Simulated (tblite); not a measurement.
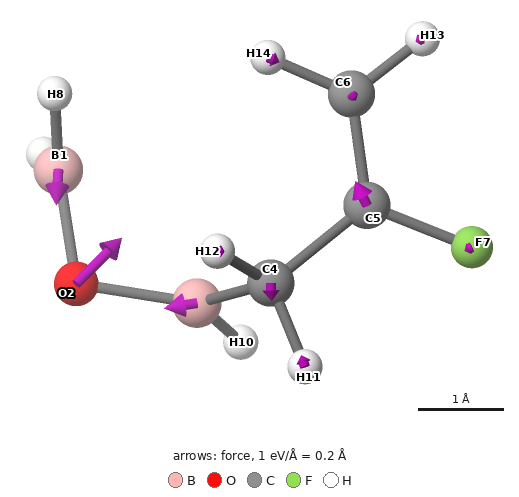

Starting geometry of C3H7B2FO with the computed forces as purple arrows. The picture is a ball-and-stick view, seen at a tilt.

The calculation used tblite 0.8.0, GFN2-xTB geometry optimisation, gas phase. 

Is this structure relaxed? If not, where do the atoms go?

Answer. It isn't relaxed: the largest force vector, on the O atom, is 4.07 eV/Å. The final displacements have little in common with the starting forces (cosine between the two patterns 0.28). The atom that moves furthest after the best rigid fit is an H atom (1.45 Å). Largest moves by element: H 1.45 Å, O 0.83 Å, F 0.80 Å, C 0.24 Å, B 0.23 Å. Among the contacts that change: B–O 1.461 → 1.297 Å, C–H 1.119 → 1.090 Å, C–H 1.094 → 1.073 Å, C–C 1.340 → 1.320 Å. Among the angles between lasting bonds that change: B–O–B 106.3° → 177.5°, C–C–C 121.0° → 128.5°, C–C–F 119.9° → 112.7°. Among other motions, groups turn about B–C by about 50°, C–C by about 30°. Over 114 geometry steps the energy falls by 41.1 kcal/mol. Cost: 0.92 s on 1 thread of Arm Neoverse N1 (shared host).
